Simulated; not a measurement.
# CH5BOS: geometry relaxation (part 2 of 2)

The same run, continued: CH5BOS; RKS PBE0-D4/def2-TZVP. The geometry is a transition state displaced along its imaginary mode. The reaction was set up to form O2–H5 and to break B1–O2 and S4–H5 (atoms counted from 1 in the order of the input); sticks are drawn by distance alone.

Geometry of the input (Å):
```
B  -0.9908  -0.7069  0.4277
O  -0.3517  0.2636  -0.3580
C  1.0347  0.2591  -0.6016
S  -1.8923  0.2888  1.5750
H  -1.1084  0.9712  0.6938
H  -0.8526  -1.8804  0.2606
H  1.3198  -0.6850  -1.0626
H  1.5844  0.4003  0.3370
H  1.2568  1.0893  -1.2720
```

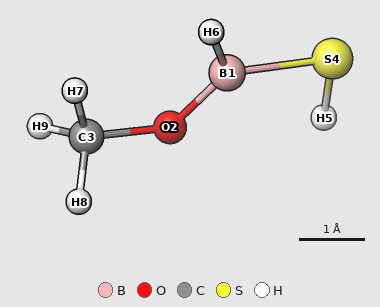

Figure 1. The geometry at step 11 of the log (ball-and-stick view, seen at a tilt; atoms are numbered from 1 in the order of the input).

### Trajectory as extended XYZ, continued
```
9
Properties=species:S:1:pos:R:3:forces:R:3 step=4 energy=-14672.11139
B    -0.9247   -0.6562    0.4105    0.0475   0.3708  -0.4028
O    -0.2604    0.2782   -0.3389    0.0920  -0.2564   0.2255
C     1.1054    0.1970   -0.6649   -0.0540  -0.0334  -0.0367
S    -2.0904    0.1422    1.5291    0.6198   0.7332  -0.5805
H    -1.4562    1.2765    1.0052   -1.0528  -0.5935   0.8677
H    -0.7474   -1.8328    0.2891    0.0511   0.0001   0.1594
H     1.3551   -0.7551   -1.1354    0.0784  -0.0862  -0.0591
H     1.6956    0.3271    0.2470    0.1340  -0.0505  -0.0923
H     1.3228    1.0231   -1.3418    0.0839  -0.0843  -0.0811
9
Properties=species:S:1:pos:R:3:forces:R:3 step=5 energy=-14672.28797
B    -0.8856   -0.6040    0.4368   -0.0189   0.3211  -0.2376
O    -0.1994    0.3598   -0.2420    0.2076  -0.3226   0.2501
C     1.1318    0.1810   -0.6783    0.0029  -0.2189  -0.0042
S    -2.1704    0.0915    1.5013    0.5770   0.7424  -0.6370
H    -1.6543    1.2944    1.0252   -0.8424  -0.6302   0.7314
H    -0.6631   -1.7743    0.3129    0.0538   0.0390   0.1208
H     1.2664   -0.7834   -1.1871   -0.0022   0.1609   0.0276
H     1.8107    0.2303    0.1828   -0.0372  -0.0219  -0.1475
H     1.3639    1.0046   -1.3517    0.0593  -0.0699  -0.1037
9
Properties=species:S:1:pos:R:3:forces:R:3 step=6 energy=-14672.44532
B    -0.8565   -0.5535    0.4504    0.0496   0.2538  -0.0555
O    -0.1258    0.4114   -0.1543    0.1366  -0.0918   0.0182
C     1.1581    0.1577   -0.6937   -0.0508  -0.1004   0.1526
S    -2.2350    0.0509    1.4553    0.4142   0.5675  -0.4715
H    -1.8422    1.3186    1.0883   -0.5199  -0.5544   0.4378
H    -0.5809   -1.7081    0.3260   -0.0714  -0.1161   0.1079
H     1.1991   -0.8032   -1.2203   -0.0242   0.1015   0.0391
H     1.8864    0.1544    0.1249    0.0448  -0.0225  -0.1591
H     1.3967    0.9717   -1.3766    0.0211  -0.0377  -0.0694
9
Properties=species:S:1:pos:R:3:forces:R:3 step=7 energy=-14672.53925
B    -0.8294   -0.4973    0.4527   -0.0616  -0.0581   0.0362
O    -0.0452    0.4516   -0.0890    0.1162   0.1165  -0.0073
C     1.1958    0.1441   -0.7008   -0.1405  -0.1008   0.0448
S    -2.2810    0.0107    1.4100    0.3112   0.3251  -0.2976
H    -2.0186    1.3247    1.1823   -0.2190  -0.2978   0.1834
H    -0.5798   -1.6604    0.3153   -0.0581  -0.0504   0.0655
H     1.1668   -0.8296   -1.2012   -0.0116   0.0538   0.0368
H     1.9786    0.1325    0.0613    0.0494   0.0198  -0.0558
H     1.4126    0.9236   -1.4308    0.0140  -0.0082  -0.0060
9
Properties=species:S:1:pos:R:3:forces:R:3 step=8 energy=-14672.56477
B    -0.8165   -0.4468    0.4161    0.1466   0.3764  -0.0448
O     0.0635    0.5104    0.0374   -0.2476  -0.3878   0.0546
C     1.2226    0.1266   -0.6779    0.1479   0.1806  -0.0188
S    -2.3213   -0.0201    1.3084   -0.0054  -0.0451   0.0062
H    -2.1158    1.3079    1.3415    0.0288  -0.0016  -0.0070
H    -0.6152   -1.5976    0.1617   -0.0848  -0.0786   0.0284
H     1.1543   -0.9103   -1.0187    0.0308   0.0406  -0.0051
H     2.0967    0.2385   -0.0283   -0.0329  -0.0029  -0.0820
H     1.3315    0.7913   -1.5403    0.0166  -0.0816   0.0685
9
Properties=species:S:1:pos:R:3:forces:R:3 step=9 energy=-14672.56271 accepted=F
B    -0.8509   -0.4735    0.4010    0.0195  -0.1568  -0.0172
O     0.0592    0.4363    0.0248   -0.0354   0.3703   0.0939
C     1.2441    0.1454   -0.6767    0.0274  -0.3309  -0.0906
S    -2.3259   -0.0016    1.3096   -0.0669   0.1374   0.0587
H    -2.0508    1.3137    1.3608   -0.0371   0.0145   0.0212
H    -0.7543   -1.6414    0.1708    0.1505  -0.1034  -0.1181
H     1.2573   -0.9000   -1.0014    0.0457   0.0191  -0.0094
H     2.1097    0.3288   -0.0347   -0.0621   0.0343   0.0145
H     1.3115    0.7922   -1.5542   -0.0416   0.0154   0.0469
9
Properties=species:S:1:pos:R:3:forces:R:3 step=10 energy=-14672.57512
B    -0.8346   -0.4617    0.4014   -0.0321   0.0954   0.0249
O     0.0582    0.4760    0.0351    0.0099  -0.0708  -0.0175
C     1.2330    0.1318   -0.6743   -0.0023   0.0421   0.0132
S    -2.3243   -0.0052    1.3097    0.0023  -0.0367  -0.0050
H    -2.0797    1.3158    1.3633    0.0217  -0.0094  -0.0089
H    -0.6812   -1.6213    0.1413   -0.0113  -0.0113  -0.0008
H     1.2160   -0.9129   -0.9939   -0.0038  -0.0149   0.0025
H     2.1005    0.2992   -0.0330    0.0138   0.0064   0.0044
H     1.3121    0.7781   -1.5497    0.0018  -0.0007  -0.0129
9
Properties=species:S:1:pos:R:3:forces:R:3 step=11 energy=-14672.57062 accepted=F
B    -0.8447   -0.4459    0.3911    0.1147  -0.1961   0.0363
O     0.0736    0.4745    0.0515   -0.0694   0.1068  -0.0320
C     1.2374    0.1323   -0.6737    0.0247  -0.0468   0.0587
S    -2.3491   -0.0082    1.2699   -0.0140   0.0354   0.0583
H    -2.0605    1.2960    1.3969   -0.0451   0.0978  -0.0056
H    -0.6916   -1.6099    0.1487   -0.0134  -0.0080  -0.0998
H     1.2232   -0.9194   -0.9714    0.0157  -0.0030  -0.0051
H     2.1137    0.3196   -0.0498    0.0078   0.0042  -0.0048
H     1.2979    0.7609   -1.5635   -0.0211   0.0098  -0.0060
9
Properties=species:S:1:pos:R:3:forces:R:3 step=12 energy=-14672.57595
B    -0.8397   -0.4603    0.3957   -0.0131   0.0390   0.0080
O     0.0609    0.4730    0.0393    0.0053  -0.0303  -0.0062
C     1.2352    0.1321   -0.6714   -0.0013   0.0190   0.0027
S    -2.3266   -0.0052    1.3070   -0.0012  -0.0141  -0.0007
H    -2.0697    1.3128    1.3742    0.0101  -0.0042  -0.0029
H    -0.6955   -1.6191    0.1247   -0.0045  -0.0035  -0.0023
H     1.2280   -0.9180   -0.9744    0.0007  -0.0058   0.0029
H     2.1041    0.3195   -0.0373    0.0054   0.0041   0.0023
H     1.3032    0.7651   -1.5578   -0.0015  -0.0042  -0.0038
9
Properties=species:S:1:pos:R:3:forces:R:3 step=13 energy=-14672.57657
B    -0.8498   -0.4577    0.3813    0.0278  -0.0165  -0.0019
O     0.0657    0.4689    0.0463   -0.0142   0.0020   0.0113
C     1.2394    0.1319   -0.6657    0.0179  -0.0161  -0.0011
S    -2.3310   -0.0044    1.3004   -0.0047   0.0313   0.0067
H    -2.0518    1.3080    1.4011   -0.0055  -0.0249  -0.0045
H    -0.7205   -1.6143    0.0898   -0.0015   0.0178  -0.0066
H     1.2523   -0.9286   -0.9334    0.0072   0.0218   0.0050
H     2.1100    0.3601   -0.0458   -0.0268  -0.0062  -0.0180
H     1.2856    0.7360   -1.5742   -0.0002  -0.0092   0.0090
9
Properties=species:S:1:pos:R:3:forces:R:3 step=14 energy=-14672.57619 accepted=F
B    -0.8481   -0.4569    0.3857   -0.0275  -0.0467  -0.1012
O     0.0705    0.4671    0.0546    0.0111   0.0282   0.0369
C     1.2407    0.1316   -0.6636    0.0224  -0.0238   0.0016
S    -2.3353   -0.0042    1.2939    0.0097   0.0402   0.0327
H    -2.0462    1.3046    1.4077   -0.0147  -0.0135   0.0028
H    -0.7320   -1.6093    0.0729    0.0243   0.0070   0.0267
H     1.2608   -0.9321   -0.9180    0.0034   0.0220   0.0025
H     2.1140    0.3745   -0.0532   -0.0235  -0.0052  -0.0169
H     1.2755    0.7246   -1.5801   -0.0052  -0.0085   0.0149
9
Properties=species:S:1:pos:R:3:forces:R:3 step=15 energy=-14672.57674
B    -0.8501   -0.4575    0.3804    0.0069  -0.0050  -0.0020
O     0.0684    0.4682    0.0521   -0.0027  -0.0003   0.0030
C     1.2398    0.1313   -0.6641    0.0039  -0.0029   0.0000
S    -2.3319   -0.0037    1.2989   -0.0020   0.0076   0.0020
H    -2.0494    1.3068    1.4037   -0.0010  -0.0054  -0.0005
H    -0.7244   -1.6117    0.0803   -0.0004   0.0044  -0.0021
H     1.2566   -0.9303   -0.9251    0.0010   0.0053   0.0024
H     2.1114    0.3671   -0.0499   -0.0053  -0.0007  -0.0045
H     1.2794    0.7296   -1.5764   -0.0004  -0.0030   0.0018
9
Properties=species:S:1:pos:R:3:forces:R:3 step=16 energy=-14672.57681
B    -0.8526   -0.4568    0.3760    0.0003  -0.0046  -0.0034
O     0.0719    0.4667    0.0588   -0.0001   0.0018   0.0011
C     1.2412    0.1308   -0.6613    0.0026  -0.0006  -0.0038
S    -2.3338   -0.0028    1.2959    0.0005   0.0007  -0.0003
H    -2.0434    1.3047    1.4124   -0.0008   0.0013   0.0012
H    -0.7332   -1.6083    0.0640    0.0006   0.0013   0.0009
H     1.2658   -0.9340   -0.9082   -0.0003   0.0058   0.0012
H     2.1142    0.3825   -0.0557   -0.0031  -0.0009  -0.0038
H     1.2699    0.7171   -1.5821    0.0002  -0.0048   0.0067
9
Properties=species:S:1:pos:R:3:forces:R:3 step=17 energy=-14672.57681
B    -0.8530   -0.4567    0.3750   -0.0026   0.0021  -0.0014
O     0.0724    0.4667    0.0599    0.0016  -0.0011   0.0002
C     1.2413    0.1307   -0.6608   -0.0004   0.0014  -0.0018
S    -2.3347   -0.0024    1.2943    0.0017  -0.0039   0.0005
H    -2.0421    1.3042    1.4151   -0.0001   0.0028  -0.0006
H    -0.7342   -1.6078    0.0614   -0.0004  -0.0006   0.0004
H     1.2674   -0.9346   -0.9050   -0.0005   0.0009   0.0004
H     2.1145    0.3853   -0.0569    0.0007   0.0001  -0.0003
H     1.2682    0.7145   -1.5831    0.0001  -0.0016   0.0025
```

### Results in brief

- outcome: converged
- total energy: −14672.5768 eV
- mean-field energy: −14672.4550 eV
- dispersion energy: −0.1218 eV
- SCF solution under orbital rotations: stable
- largest force (length of the vector) at the end: 0.004 eV/Å
- dipole moment: 2.11 D
- wall time: 36 s (CPU time 2.1 min)
- peak memory: 0.34 GiB

Hardware used: 4 threads of Arm Neoverse V1. The host was shared with other jobs. The program was a development build.
